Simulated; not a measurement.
## O: geometry relaxation

- system: O (Pm-3m, 1 atom in the cell)
- method: DFT, PBE, all-electron LAPW, scalar-relativistic, no spin polarisation

It belongs to a series of runs on one base structure; here: sc relaxed under pressure, LAPW. Figures and captions count atoms from 1; the log counts them from 0 in places.

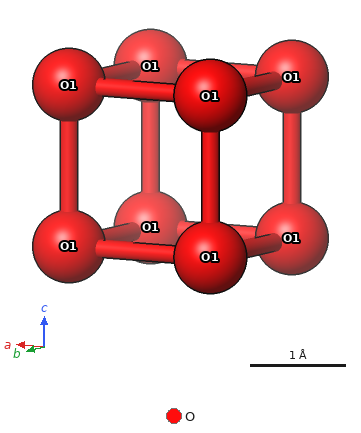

Figure 1. The input geometry (ball-and-stick view of the cell of the calculation, seen at an oblique angle; atoms are numbered from 1 in the order of the input). Near neighbours in the crystal (not all of them lie inside the picture): O has 6 O at 1.72 Å.

**Input file**
```yaml
crystal:
  lattice:
    - [1.7164939777, 0.0, 0.0]
    - [0.0, 1.7164939777, 0.0]
    - [0.0, 0.0, 1.7164939777]
  atoms:
    - { symbol: O, position: [0.0, 0.0, 0.0] }
kpoints:
  mp_grid: { grid: [20, 20, 20] }
scf:
  occupations: { method: fermi_dirac, width: 0.05 }
hamiltonian:
  xc: pbe
  pseudopotentials: { kind: all_electron, lapw: { basis_error: 0.0005 } }
output:
  forces: true
  stress: true
  eigenvalues: true
relax:
  f_tol: 0.005
  max_steps: 12
  cell: { p_target: 210.0, stress_tol: 0.105 }
```

Hardware: 1 thread of Intel Xeon (Sapphire Rapids), 64 GiB of memory available, shared host.

Command:
```bash
dft run input.yaml --threads 1 --pin off --max-ram 3584MiB --backend cpu --events-out ev --progress --plain --runs-dir out
```

**Output**
```
The last accepted step is kept in [file] (removed where the run ends without a failure and the disk answers)
LAPW: plane waves up to 11.737 Å⁻¹, error target 5.0e-4 eV per atom; small_component_spin mean_spin; O in spheres of 0.832 Å, 8 of its electrons in bands, Dirac shells [] (how accurate: hamiltonian.pseudopotentials.lapw.basis_error, Limitations)
Engine: dft, x86_64-unknown-linux-gnu
Pseudopotentials: kind: all_electron
Pseudopotential: O, LAPW, valence charge 8, lapw/all_electron/scalar/gaussian/O, Koelling and Harmon's equation, gaussian nucleus
Functional definition: PBE
  parameter kappa = 0.804
  parameter beta = 0.06672455060314922
  exchange = pbe_x(kappa = kappa, mu = beta*pi^2/3)
  correlation = pbe_c(beta = beta)
Crystal: 1 atoms, lattice volume = 5.057 Å³
Basis set: ecut = 524.8409109901603 eV, 147 PW (Γ), exchange–correlation at level 2
Bands: 8, of which v1, the nominal top of the filled ones, is band 4 counted from 1 (3 counted from 0)
Symmetry: 48 space group operations
Space group: Pm-3m (ITA 221), of the structure as read, at distance tolerance 1.7e-5 Å
k-points: 286 of 8000
Non-local potential: O, projectors of the file, none
Initial density: superposition of atomic densities (chi_scale 0.1, normalization cell)
Initial wavefunctions: plane waves of lowest kinetic energy (no species holds an atomic orbital)
Functional: x = pbe(κ = 0.804, μ = 0.2195149727645171), c = pbe(β = 0.06672455060314922)
iter 1 solved again at ethr=9.31e-4 eV; its pass at ethr=1.00e-1 eV (dr2=7.45e-2 eV) is discarded
SCF iter   1: F=—  HF=-2042.797791 eV  |F-HF|=—  |Δ(HF+E_count)|=         —  Δρ=5.14e-2  dr2=7.45e-2  ethr=9.31e-4  ⟨swp⟩=2.1  Hψ=17163  notcnv=0
preconditioner: auto → none  [metal: Δε(μ)=0.033 eV  Ē_g=33.857 eV  σ=0.050 eV  W_gap=0.16  n_scr=0 (ndim 8)  ℏωp=40.4 eV  f_vac=0.000  D(μ)=0.36/eV (n_scr^D=0)]
SCF iter   2: F=—  HF=-2042.748479 eV  |F-HF|=—  |Δ(HF+E_count)|=   4.93e-2  Δρ=1.98e-2  dr2=1.12e-2  ethr=9.31e-4  ⟨swp⟩=2.0  Hψ=7150  notcnv=0
iter 3 solved again at ethr=6.12e-6 eV; its pass at ethr=1.39e-4 eV (dr2=4.89e-4 eV) is discarded
SCF iter   3: F=—  HF=-2042.748359 eV  |F-HF|=—  |Δ(HF+E_count)|=   1.21e-4  Δρ=4.21e-3  dr2=4.89e-4  ethr=6.12e-6  ⟨swp⟩=2.0  Hψ=11505  notcnv=0
SCF iter   4: F=—  HF=-2042.748619 eV  |F-HF|=—  |Δ(HF+E_count)|=   2.61e-4  Δρ=8.35e-5  dr2=1.02e-7  ethr=6.11e-6  ⟨swp⟩=2.0  Hψ=6257  notcnv=0
SCF iter   5: F=-2042.748620 eV  HF=-2042.748620 eV  |F-HF|=1.77e-8  |Δ(HF+E_count)|=   9.54e-7  Δρ=1.51e-5  dr2=3.71e-9  ethr=1.27e-9  ⟨swp⟩=3.1  Hψ=6924  notcnv=0
SCF 1 converged in 5 iterations: F = -2042.748620 eV  dr2 = 3.71e-9
relax step   1: F+E_penalty+E_count = -2042.74862017 eV  Δ(F+E_penalty+E_count) = +0.000e0 eV  max|allowed force component| = 0.000e0 eV/Å  Δτ_max = 0.0000 Å  P = +209.536 GPa  Ω = 5.057 Å³  (5 SCF iters, accepted)
Crystal: 1 atoms, lattice volume = 5.055 Å³
Basis set: ecut = 525.0203308544263 eV, 147 PW (Γ), exchange–correlation at level 2
Initial density: handed on by an earlier stage of this run
Initial wavefunctions: those handed on with the density
iter 1 solved again at ethr=1.27e-9 eV; its pass at ethr=1.00e-1 eV (dr2=1.02e-7 eV) is discarded
SCF iter   1: F=—  HF=-2042.745226 eV  |F-HF|=—  |Δ(HF+E_count)|=         —  Δρ=6.04e-5  dr2=1.06e-7  ethr=1.27e-9  ⟨swp⟩=4.5  Hψ=13403  notcnv=0
preconditioner: auto → none  [metal: Δε(μ)=0.015 eV  Ē_g=33.740 eV  σ=0.050 eV  W_gap=0.08  n_scr=0 (ndim 8)  ℏωp=40.5 eV  f_vac=0.000  D(μ)=0.38/eV (n_scr^D=6)]
SCF iter   2: F=-2042.745226 eV  HF=-2042.745226 eV  |F-HF|=1.00e-8  |Δ(HF+E_count)|=   2.76e-7  Δρ=2.40e-5  dr2=1.71e-8  ethr=1.27e-9  ⟨swp⟩=2.0  Hψ=6028  notcnv=0
SCF 2 converged in 2 iterations: F = -2042.745226 eV  dr2 = 1.71e-8
relax step   2: F+E_penalty+E_count = -2042.74522629 eV  Δ(F+E_penalty+E_count) = +3.394e-3 eV  max|allowed force component| = 0.000e0 eV/Å  Δτ_max = 0.0000 Å  P = +209.994 GPa  Ω = 5.055 Å³  (2 SCF iters, accepted)
iter 1 solved again at ethr=2.14e-10 eV; its pass at ethr=1.00e-1 eV (dr2=1.71e-8 eV) is discarded
SCF iter   1: F=—  HF=-2042.745226 eV  |F-HF|=—  |Δ(HF+E_count)|=         —  Δρ=2.40e-5  dr2=1.71e-8  ethr=2.14e-10  ⟨swp⟩=2.8  Hψ=11099  notcnv=0
SCF iter   2: F=-2042.745226 eV  HF=-2042.745226 eV  |F-HF|=4.43e-9  |Δ(HF+E_count)|=   3.22e-7  Δρ=1.13e-5  dr2=3.75e-9  ethr=2.14e-10  ⟨swp⟩=2.0  Hψ=6028  notcnv=0
SCF 3 converged in 2 iterations: F = -2042.745226 eV  dr2 = 3.75e-9
relax step   3: F+E_penalty+E_count = -2042.74522631 eV  Δ(F+E_penalty+E_count) = -1.947e-8 eV  max|allowed force component| = 0.000e0 eV/Å  Δτ_max = 0.0000 Å  P = +209.996 GPa  Ω = 5.055 Å³  stress off target by 4.30e-3 GPa  SCF on the basis re-selected at this cell (its energy is not comparable with the rows above)  (2 SCF iters)
basis re-selected at this cell: Δ(F+E_penalty+E_count) = -1.947e-8 eV, ΔP = +0.001 GPa vs the last step (what re-selecting the basis moved, after the strain that the cell walked since its last selection, with what the two solves' SCF thresholds leave and, on support functions, any second-order correction that the steps lacked; it is no measure of the basis error at this ecutwfc). This SCF's stress stands 4.30e-3 GPa from its target on what of the cell is left free (relax.cell.stress_tol is 1.05e-1 GPa) and its largest allowed force component is 0.00e0 eV/Å (relax.f_tol is 5.00e-3 eV/Å): within both
SCF converged after 2 iterations
Free energy (F): -2042.745226 eV
Harris-Foulkes:  -2042.745226 eV  (|F-HF|=4.43e-9)
Internal energy: -2042.742210 eV  (E = F + TS)
E sigma→0 (E₀):  -2042.743718 eV
Entropy (-TS):   -0.003016 eV (-3.016 meV/atom)
Fermi energy:    15.286028 eV
--- Per-component energies (eV) ---
  E_band       = -964.267264
  E_kinetic    = 2059.000064
  E_xc         = -231.914875
  E_electrostatic = -3869.827399  (all electrons and nuclei)
  E_smearing   = -0.003016  (= −TS)
  E_closure    = 0.000000  (closes the sum)
  E_atoms      = -2040.903503  (free atoms, spherical and without spin; not in F)
  Σ components = -2042.745226   (vs F -2042.745226, Δ=0.00e0)
  Basis errors (estimates in eV, not in F): energy 1.8e-4 per atom: plane waves 1.8e-4 (9.9e-5 summed), levels above the bands 1.1e-242, relativity 5.5e-8, radial functions 4.0e-7, core shells 0.0e0; eigenvalues (radial functions only) 9.1e-6; not estimated: angular momenta, meshes, grids; target (lapw.basis_error) 5.0e-4; muffin-tin radii O 0.832 Å
--- Forces (eV/Å), atoms counted from 1 ---
  atom   1  O      0.00000000     0.00000000     0.00000000
  max |Σ_I F_I| component: 1.64e-32 eV/Å
--- Stress (GPa, compression-positive) ---
      209.995703       0.000000       0.000000
        0.000000     209.995703      -0.000000
        0.000000      -0.000000     209.995703
  P = ⅓ Tr σ = 209.9957 GPa (2099.957 kbar)
--- Band table (eV; the first three rows and the last of 286) ---
  k-point 0: bands = ["-493.9831", "-14.2254", "16.6837", "16.6837", "16.6837", "37.7608", "45.0054", "45.0054"]
  k-point 1: bands = ["-493.9831", "-14.1292", "16.2304", "16.7260", "16.7260", "37.8638", "45.1212", "45.3863"]
  k-point 2: bands = ["-493.9831", "-13.8416", "14.9766", "16.8497", "16.8497", "38.1362", "45.4673", "46.4161"]
  k-point 285: bands = ["-493.9830", "4.4922", "8.7904", "8.7904", "8.7904", "36.5543", "36.5543", "36.5543"]
--- Relaxed structure (2 steps of the walk, 2 accepted, 1 SCFs on fresh bases) ---
  F+E_penalty+E_count = -2042.74522631 eV   max|allowed force component| = 0.000e0 eV/Å   (the final SCF, on the basis selected at the relaxed cell)
  cell:  # Å, volume = 5.0548 Å³
    - [1.7162006562660608, 0.0, 1.6049416203226965e-35]
    - [0.0, 1.7162006562660608, 0.0]
    - [1.6049416203226965e-35, 0.0, 1.7162006562660608]
  atoms:
    - { symbol: O, position: [0.0, 0.0, 0.0] }
```

**Trajectory as extended XYZ (Å, eV, eV/Å), 3 frames, from step=1 to step=3**
```
1
Lattice="1.7165 0.0000 0.0000 0.0000 1.7165 0.0000 0.0000 0.0000 1.7165" Properties=species:S:1:pos:R:3:forces:R:3 step=1 energy=-2042.74862 pressure_GPa=209.54
O     0.0000    0.0000    0.0000    0.0000   0.0000   0.0000
1
Lattice="1.7162 0.0000 0.0000 0.0000 1.7162 0.0000 0.0000 0.0000 1.7162" Properties=species:S:1:pos:R:3:forces:R:3 step=2 energy=-2042.74523 pressure_GPa=209.99
O     0.0000    0.0000    0.0000    0.0000   0.0000   0.0000
1
Lattice="1.7162 0.0000 0.0000 0.0000 1.7162 0.0000 0.0000 0.0000 1.7162" Properties=species:S:1:pos:R:3:forces:R:3 step=3 energy=-2042.74523 pressure_GPa=210.00
O     0.0000    0.0000    0.0000    0.0000   0.0000   0.0000
```

**Results in brief**

- outcome: converged
- space group (tolerance 0.01 Å): Pm-3m (221)
- electrons in bands (core shells apart): 8
- free energy: −2042.7452 eV
- Fermi energy: 15.286 eV
- pressure: 210.00 GPa
- final volume: 5.05 Å³
- largest force (length of the vector) at the end: under 0.001 eV/Å
- final cell: a = 1.716 Å, b = 1.716 Å, c = 1.716 Å, α = 90.00°, β = 90.00°, γ = 90.00°
- wall time: 15 s
- peak memory: 0.37 GiB

The cell was relaxed to the target pressure of the input; what is minimised is then the enthalpy E + pV.
